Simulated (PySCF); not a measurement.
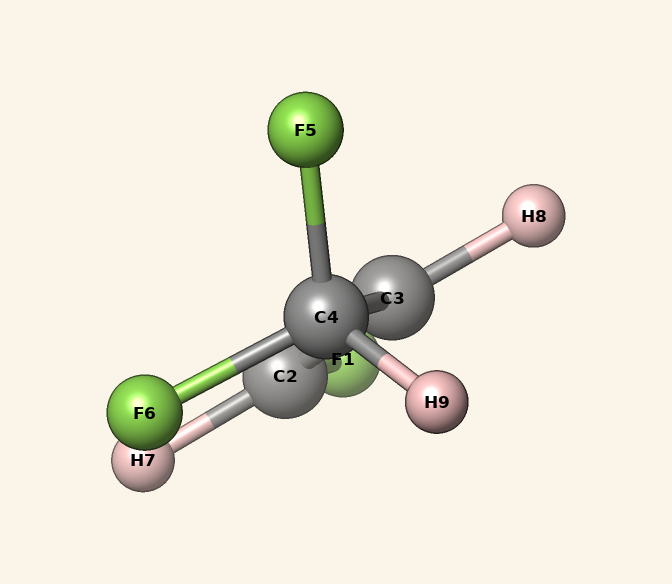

C3 lies behind C4. The molecule seen a little off the C4–C3 bond, C4 in front. Distant atoms are faded towards the background colour. Computed geometry: PBE0-D3(BJ)/def2-SVP optimisation. No frequency run is at hand to confirm it as a minimum.

What is the torsion angle F5–C4–C3–C2? The sign is positive where the front bond must turn clockwise to cover the back bond.

−122°, anticlinal.

The PBE0-D3(BJ)/def2-SVP geometry optimisation behind this (9 atoms in its input) needed 29 s (wall time) on one thread of Arm Neoverse V1, with a peak memory of 0.38 GiB. The host was shared with other jobs.
